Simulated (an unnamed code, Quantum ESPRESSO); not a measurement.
# Rh(100), 3 layers, 2×2 cell, Na on a bridge site: simulated STM images, part 4 of 5

Wanted: constant-height and constant-current maps of Rh(100), 3 layers, 2×2 cell, Na on a bridge site.

Quantum ESPRESSO 7.5; plane-wave DFT, PBEsol, GBRV ultrasoft pseudopotentials; geometry and cross-check by the unnamed code with PAW datasets.

So far. Step 2 (Relaxation with the unnamed code): The relaxation lowers the energy by 14 meV an atom. Held were the atoms numbered 1, 2, 3 and 4; the forces quoted are those on the free ones. Step 4 (Electrostatic potential): The vacuum slopes by 271 meV/Å, alike on both sides: the field of the images of an uncorrected polar slab, so these levels are no clean work functions.

## (9) Cross-check with the unnamed code

As a check, the same structure is run in the unnamed code.

Level of this step: plane-wave DFT, PBE, unnamed-code PAW (unnamed code).

File input.yaml:

```yaml
crystal:
  lattice:
    - [5.374011537, 0.0, 0.0]
    - [0.0, 5.374011537, 0.0]
    - [0.0, 0.0, 20.8]
  atoms:
    - { symbol: Rh, position: [0.0, 0.0, 0.3605769231] }
    - { symbol: Rh, position: [0.0, 0.5, 0.3605769231] }
    - { symbol: Rh, position: [0.5, 0.0, 0.3605769231] }
    - { symbol: Rh, position: [0.5, 0.5, 0.3605769231] }
    - { symbol: Rh, position: [0.25, 0.2507080485, 0.4504206113] }
    - { symbol: Rh, position: [0.25, 0.7492919515, 0.4504206113] }
    - { symbol: Rh, position: [0.75, 0.2516017859, 0.4502261902] }
    - { symbol: Rh, position: [0.75, 0.7483982141, 0.4502261902] }
    - { symbol: Rh, position: [-0.0022051263, 0.0, 0.5382515466] }
    - { symbol: Rh, position: [0.0003454284, 0.5, 0.5408439753] }
    - { symbol: Rh, position: [0.5022051263, 0.0, 0.5382515466] }
    - { symbol: Rh, position: [0.4996545716, 0.5, 0.5408439753] }
    - { symbol: Na, position: [0.25, 0.0, 0.6573405548] }
kpoints:
  mp_grid: { grid: [8, 8, 1] }
hamiltonian:
  xc: pbe
scf:
  occupations: { method: fermi_dirac, width: 0.05 }
  convergence: { dr2_threshold: 1.0e-08 }
output:
  band_densities:
    - { e_range: [-0.5, 0.0] }
    - { e_range: [0.0, 0.5] }
    - { e_range: [-1.5, 0.0] }
  write_potential: true
  write_density: true
  volumetric_format: npy
```

On the command line:

```sh
$ dft run input.yaml --threads 8 --pin off --max-ram 16384MiB --backend cpu --events-out ev --progress --plain --runs-dir out
```

Numbers of over 12 decimals in the logs are rounded to 6 here.

Log:

```text
[...]
Crystal: 13 atoms, lattice volume = 600.704 Å³
Basis set: ecut = 420 eV, 11653 PW (Γ)
Bands: 128, of which v1, the nominal top of the filled ones, is band 107 counted from 1 (106 counted from 0)
Symmetry: 4 space group operations
[...]
k-points: 25 of 64
[...]
SCF iter   1: F=—  HF=-78314.428759 eV  |F-HF|=—  |Δ(HF+E_count)|=         —  Δρ=3.09e-2  dr2=5.46e1  ethr=1.77e-3  ⟨swp⟩=7.5  Hψ=12631  notcnv=0  defer=62
[...]
SCF iter  11: F=-78313.584047 eV  HF=-78313.584047 eV  |F-HF|=1.51e-8  |Δ(HF+E_count)|=   1.72e-8  Δρ=6.09e-7  dr2=4.15e-9  ethr=4.69e-12  ⟨swp⟩=17.0  Hψ=10113  notcnv=0
SCF 1 converged in 11 iterations: F = -78313.584047 eV  dr2 = 4.15e-9
[...]
SCF converged after 11 iterations
Free energy (F): -78313.584047 eV
[...]
Internal energy: -78313.419484 eV  (E = F + TS)
E sigma→0 (E₀):  -78313.501766 eV
Entropy (-TS):   -0.164564 eV (-12.659 meV/atom)
Fermi energy:    3.843041 eV
[...]
--- Band table (eV; the first three rows and the last of 25) ---
  k-point 0: bands = [... 103 lower, 4.1173, 4.1363, 4.1547, 4.1575, 4.3817, 4.3849, 4.5222, 4.5351, ... 17 higher]
  k-point 1: bands = [... 103 lower, 3.9995, 4.0405, 4.1051, 4.2105, 4.2202, 4.2264, 4.3677, 4.4613, ... 17 higher]
  k-point 2: bands = [... 103 lower, 3.7581, 3.8457, 3.9508, 4.1334, 4.3079, 4.3138, 4.3146, 4.3277, ... 17 higher]
  k-point 24: bands = [... 103 lower, 2.9195, 2.9964, 3.0019, 3.0145, 3.0199, 3.5740, 3.6378, 3.6424, ... 17 higher]
--- Band densities, each state counted as filled ---
  window                                       electrons  max residual (eV)  cut levels
  e_range: [-0.5, 0]                            9.843750             1.3e-5           0
  e_range: [0, 0.5]                            10.000000             1.7e-4           0
  e_range: [-1.5, 0]                           33.187500             1.3e-5           0
```

It took 46 s on 8 threads of Arm Neoverse V1, shared host; peak memory 3.9 GiB.

Numbers from this step:

| Property | Result |
| --- | --- |
| free energy | -78313.5840 eV |
| energy at zero smearing | -78313.5018 eV |
| smearing term TS | 0.1646 eV |
| Fermi energy | 3.843 eV |
| corrugation, -0.5 to 0 eV, current set at 2.5 Å | 0.9823 Å |
| corrugation, -0.5 to 0 eV, current set at 3.5 Å | 0.6054 Å |
| decay constant κ of the states from -0.5 to 0 eV (the density falls as exp(−2κz)) | 0.8658 Å⁻¹ |
| apparent barrier height (κ/0.512)², -0.5 to 0 eV | 2.856 eV |
| corrugation, 0 to 0.5 eV, current set at 2.5 Å | 1.040 Å |
| corrugation, 0 to 0.5 eV, current set at 3.5 Å | 0.6329 Å |
| decay constant κ of the states from 0 to 0.5 eV (the density falls as exp(−2κz)) | 0.8178 Å⁻¹ |
| apparent barrier height (κ/0.512)², 0 to 0.5 eV | 2.548 eV |
| corrugation, -1.5 to 0 eV, current set at 2.5 Å | 0.9211 Å |
| corrugation, -1.5 to 0 eV, current set at 3.5 Å | 0.6077 Å |

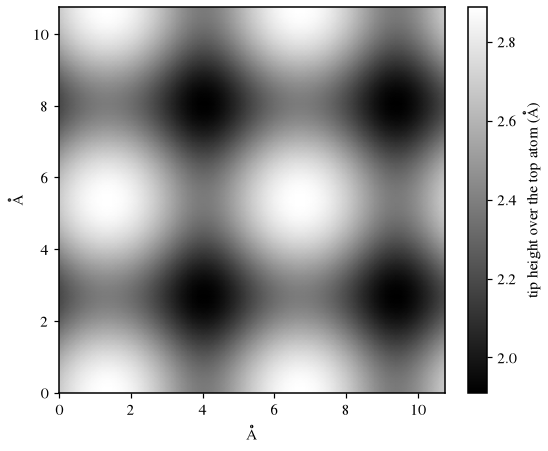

Tip height over the top atom over a1 and a2. Window -0.5 to 0 eV about the Fermi level; constant current, set by the mean density at 2.5 Å. The cell is repeated, with its origin at the lower left corner.

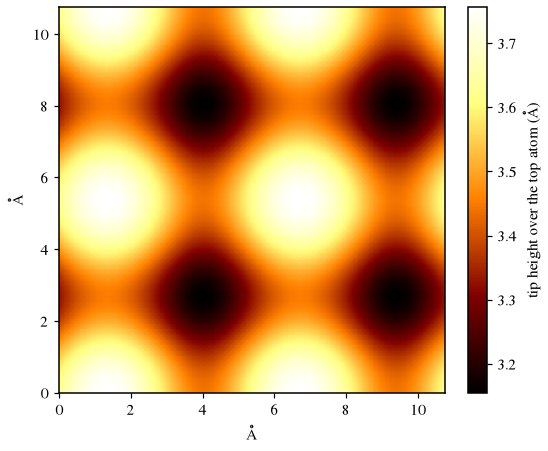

Tip height over the top atom over a1 and a2. Window -0.5 to 0 eV about the Fermi level; constant current, set by the mean density at 3.5 Å. The cell is repeated, with its origin at the lower left corner.

## (10) Ground state, with mixing_mode = TF, mixing_beta = 0.2 and electron_maxstep = 80

A sensitivity test on the input.

Level of this step: plane-wave DFT, PBEsol, GBRV ultrasoft pseudopotentials (Quantum ESPRESSO 7.5).

File scf.w0.in:

```
&control
  prefix = 'scf.w0'
  outdir = './out'
  pseudo_dir = './pseudo'
  calculation = 'scf'
  tprnfor = .true.
/
&system
  ibrav = 0
  nat = 13
  ntyp = 2
  ecutwfc = 40
  ecutrho = 200
  occupations = 'smearing'
  smearing = 'gaussian'
  degauss = 0.01
/
&electrons
  conv_thr = 1e-07
  mixing_beta = 0.2
  electron_maxstep = 80
  mixing_mode = 'TF'
/
ATOMIC_SPECIES
  Rh  102.9055  rh_pbesol_v1.4.uspp.F.UPF
  Na  22.9898  na_pbesol_v1.5.uspp.F.UPF
CELL_PARAMETERS angstrom
  5.37401153700000 0.00000000000000 0.00000000000000
  0.00000000000000 5.37401153700000 0.00000000000000
  0.00000000000000 0.00000000000000 20.80000000000000
ATOMIC_POSITIONS crystal
  Rh  0.000000000000 0.000000000000 0.360576923100
  Rh  0.000000000000 0.500000000000 0.360576923100
  Rh  0.500000000000 0.000000000000 0.360576923100
  Rh  0.500000000000 0.500000000000 0.360576923100
  Rh  0.250000000000 0.250708048517 0.450420611261
  Rh  0.250000000000 0.749291951483 0.450420611261
  Rh  0.750000000000 0.251601785897 0.450226190222
  Rh  0.750000000000 0.748398214103 0.450226190222
  Rh  -0.002205126283 0.000000000000 0.538251546574
  Rh  0.000345428361 0.500000000000 0.540843975301
  Rh  0.502205126283 0.000000000000 0.538251546574
  Rh  0.499654571639 0.500000000000 0.540843975301
  Na  0.250000000000 0.000000000000 0.657340554846
K_POINTS automatic
  4 4 1 0 0 0
```

On the command line:

```sh
$ OMP_NUM_THREADS=1 mpirun -n 8 pw.x -nk 1 -in scf.w0.in > scf.w0.out
```

Log:

```text
[banner, memory and clock lines left out]
Program PWSCF v.7.5 starts
[citation notice left out]

[...]
Message from routine setup:
[...]
bravais-lattice index     =            0
     lattice parameter (alat)  =      10.1554  a.u.
     unit-cell volume          =    4053.7515 (a.u.)^3
     number of atoms/cell      =           13
     number of atomic types    =            2
     number of electrons       =       189.00
     number of Kohn-Sham states=          114
     kinetic-energy cutoff     =      40.0000  Ry
     charge density cutoff     =     200.0000  Ry
     scf convergence threshold =      1.0E-07
     mixing beta               =       0.2000
     number of iterations used =            8  TF        mixing
     Exchange-correlation= SLA  PW   PSX  PSC
                           (   1   4  10   8   0   0   0)

[...]
PseudoPot. # 1 for Rh read from file:
     ./pseudo/rh_pbesol_v1.4.uspp.F.UPF
     Pseudo is Ultrasoft + core correction, Zval = 15.0
     Generated by new atomic code, or converted to UPF format
     Using radial grid of  969 points,  7 beta functions with:
                l(1) =   0
                l(2) =   0
                l(3) =   1
                l(4) =   1
                l(5) =   2
                l(6) =   2
                l(7) =   2
     Q(r) pseudized with  8 coefficients,  rinner =    1.200   1.200   1.200
                                                       1.200   1.200

     PseudoPot. # 2 for Na read from file:
     ./pseudo/na_pbesol_v1.5.uspp.F.UPF
     Pseudo is Ultrasoft, Zval =  9.0
     Generated by new atomic code, or converted to UPF format
     Using radial grid of  819 points,  5 beta functions with:
                l(1) =   0
                l(2) =   0
                l(3) =   1
                l(4) =   1
                l(5) =   2
     Q(r) pseudized with  8 coefficients,  rinner =    1.250   1.250   1.250
                                                       1.250   1.250

     atomic species   valence    mass     pseudopotential
     Rh               15.00   102.90550     Rh( 1.00)
     Na                9.00    22.98980     Na( 1.00)

      4 Sym. Ops. (no inversion) found ( 2 have fractional translation)

[...]
number of k points=     9  Gaussian smearing, width (Ry)=  0.0100
[...]
Dense  grid:   193641 G-vectors     FFT dimensions: (  48,  45, 180)

     Smooth grid:   138543 G-vectors     FFT dimensions: (  48,  45, 160)

     Initial potential from superposition of free atoms

     starting charge     182.9925, renormalised to     189.0000

     negative rho (up, down):  6.625E-01 0.000E+00
     Starting wfcs are  149 randomized atomic wfcs

     Self-consistent Calculation

     iteration #  1     ecut=    40.00 Ry     beta= 0.20
     Davidson diagonalization with overlap
     ethr =  1.00E-02,  avg # of iterations =  3.4

     negative rho (up, down):  6.606E-01 0.000E+00

     total energy              =   -2149.10201775 Ry
     estimated scf accuracy    <      33.37998739 Ry

     iteration #  2     ecut=    40.00 Ry     beta= 0.20
[...]
negative rho (up, down):  6.671E-01 0.000E+00

[...]
total energy              =   -2148.92356030 Ry
     estimated scf accuracy    <       4.20187884 Ry

     iteration #  3     ecut=    40.00 Ry     beta= 0.20
[...]
negative rho (up, down):  6.913E-01 0.000E+00

[...]
total energy              =   -2148.36364340 Ry
     estimated scf accuracy    <       4.39950475 Ry

     iteration #  4     ecut=    40.00 Ry     beta= 0.20
[...]
negative rho (up, down):  7.070E-01 0.000E+00

[...]
total energy              =   -2148.58302491 Ry
     estimated scf accuracy    <       1.26330394 Ry

     iteration #  5     ecut=    40.00 Ry     beta= 0.20
[...]
negative rho (up, down):  7.212E-01 0.000E+00

[...]
total energy              =   -2148.58397786 Ry
     estimated scf accuracy    <       3.22847876 Ry

     iteration #  6     ecut=    40.00 Ry     beta= 0.20
[...]
negative rho (up, down):  7.565E-01 0.000E+00

[...]
total energy              =   -2148.46292909 Ry
     estimated scf accuracy    <       2.03980242 Ry

[...]
iteration # 71     ecut=    40.00 Ry     beta= 0.20
[...]
negative rho (up, down):  6.768E-01 0.000E+00

[...]
total energy              =   -2148.42877621 Ry
     estimated scf accuracy    <       0.00000024 Ry

     iteration # 72     ecut=    40.00 Ry     beta= 0.20
[...]
negative rho (up, down):  6.768E-01 0.000E+00

[...]
total energy              =   -2148.42877632 Ry
     estimated scf accuracy    <       0.00000016 Ry

     iteration # 73     ecut=    40.00 Ry     beta= 0.20
[...]
negative rho (up, down):  6.768E-01 0.000E+00

[...]
total energy              =   -2148.42877662 Ry
     estimated scf accuracy    <       0.00000014 Ry

     iteration # 74     ecut=    40.00 Ry     beta= 0.20
[...]
negative rho (up, down):  6.768E-01 0.000E+00

[...]
End of self-consistent calculation

          k = 0.0000 0.0000 0.0000 ( 17363 PWs)   bands (ev):

   -49.3240 -43.5214 -43.5207 -43.4661 -43.4647 -43.3593 -43.3456 -43.3436
   -43.1934 -43.0887 -43.0879 -43.0358 -43.0346 -42.8633 -42.8541 -42.8151
   -42.8092 -42.7523 -42.7507 -42.7316 -42.7302 -42.5558 -42.5186 -42.5097
   -42.4895 -42.4833 -42.4704 -42.4474 -42.4452 -42.4430 -42.4334 -42.4312
   -42.4267 -42.4201 -42.4198 -42.3972 -42.3964 -21.4159 -21.4050 -21.3939
    -3.5395  -2.3480  -2.1965  -2.0662  -2.0186  -2.0098  -1.8948  -1.8895
    -1.8646  -1.7240  -1.7186  -1.5380  -0.9062  -0.6779  -0.2822  -0.2748
     0.1536   0.1565   0.2418   0.2531   0.2684   0.5212   0.5288   0.7122
     0.7174   0.7704   0.7895   0.9452   0.9455   0.9555   0.9580   1.0066
     1.0144   1.5030   2.1692   2.1713   2.2261   2.2580   2.2747   2.7536
     2.7640   2.7854   2.8412   3.0865   3.0868   3.1275   3.2224   3.2299
     3.4909   3.5300   3.5591   3.7533   3.7782   3.7843   3.7856   4.0289
     4.0320   4.1670   4.1678   4.1715   4.4160   4.7048   4.8479   4.8637
     4.9547   4.9982   5.7546   6.1138   6.1359   6.2236   6.2406   6.8477
     7.6539   7.8872

          k = 0.0000 0.2500 0.0000 ( 17338 PWs)   bands (ev):

   -49.3240 -43.5106 -43.4702 -43.4629 -43.4094 -43.3508 -43.3393 -43.3237
   -43.2200 -43.1571 -43.1083 -43.0811 -43.0437 -42.8417 -42.7982 -42.7971
   -42.7625 -42.7572 -42.7368 -42.7044 -42.7042 -42.5423 -42.5303 -42.5166
   -42.5014 -42.4999 -42.4886 -42.4819 -42.4757 -42.4556 -42.4464 -42.4408
   -42.4343 -42.4330 -42.4260 -42.4175 -42.3995 -21.4159 -21.4050 -21.3940
    -3.1667  -2.0788  -2.0407  -1.9862  -1.7557  -1.7203  -1.7084  -1.6696
    -1.6396  -1.6301  -1.5088  -1.3191  -0.7604  -0.6055  -0.4206  -0.2556
    -0.2362   0.0209   0.0503   0.2578   0.2763   0.4091   0.4713   0.7020
     0.7485   0.7847   0.9532   0.9548   0.9678   1.0000   1.0246   1.0755
     1.4809   1.5865   1.7942   1.8458   2.0462   2.1670   2.3070   2.3812
     2.5790   2.6552   2.8231   2.8737   2.9359   3.0181   3.0543   3.0741
     3.1213   3.1506   3.1706   3.3970   3.4869   3.5916   3.7219   3.9398
     3.9428   3.9542   3.9738   4.0009   4.0527   4.0590   4.0824   4.3038
     4.5903   5.2569   6.3693   6.4502   6.5569   6.6027   6.8787   7.3469
     7.8242   8.0180

[...]
the Fermi energy is     3.4873 ev

!    total energy              =   -2148.42877754 Ry
     estimated scf accuracy    <       0.00000009 Ry
     smearing contrib. (-TS)   =      -0.01351953 Ry
     internal energy E=F+TS    =   -2148.41525801 Ry

     The total energy is F=E-TS. E is the sum of the following terms:
     one-electron contribution =  -14737.32907086 Ry
     hartree contribution      =    7416.54380739 Ry
     xc contribution           =    -370.56699398 Ry
     ewald contribution        =    5542.93699944 Ry

     convergence has been achieved in  74 iterations

     negative rho (up, down):  6.768E-01 0.000E+00

     Forces acting on atoms (cartesian axes, Ry/au):

     atom    1 type  1   force =     0.00059487    0.00000000    0.02091919
     atom    2 type  1   force =     0.00070935    0.00000000    0.01643908
     atom    3 type  1   force =    -0.00059487    0.00000000    0.02091919
     atom    4 type  1   force =    -0.00070935    0.00000000    0.01643908
     atom    5 type  1   force =     0.00000000   -0.00005003    0.00030192
     atom    6 type  1   force =     0.00000000    0.00005003    0.00030192
     atom    7 type  1   force =    -0.00000000    0.00015118   -0.00052475
     atom    8 type  1   force =     0.00000000   -0.00015118   -0.00052475
     atom    9 type  1   force =    -0.00034171    0.00000000   -0.01733635
     atom   10 type  1   force =     0.00023058   -0.00000000   -0.01816946
     atom   11 type  1   force =     0.00034171    0.00000000   -0.01733635
     atom   12 type  1   force =    -0.00023058    0.00000000   -0.01816946
     atom   13 type  2   force =     0.00000000    0.00000000   -0.00325927

     Total force =     0.051870     Total SCF correction =     0.000829

[...]
```

Beside the run it was changed from:

```tsv
quantity	this run	unchanged run	difference
free energy (eV)	-29230.86	-29230.86	4.1e-7
SCF iterations	74	23
```

The free energy moves by +3.1e-05 meV an atom.

(Part 4 of 5 ends here.)

[Logs are printed without paths, hosts, clocks, repeated set-up lines and the standing remarks that a program may print on its own settings, such as how far it seeks lower states.]

[Hosts, paths, dates, database ids (printed as entryN), source tags and the programs' standing remarks are cut or masked in the printed files.]

[Maps of the electrostatic potential energy from the unnamed code leave out the sawtooth potential of an applied field or a dipole correction, so their vacuum need not be flat; planar profiles and work functions include it.]
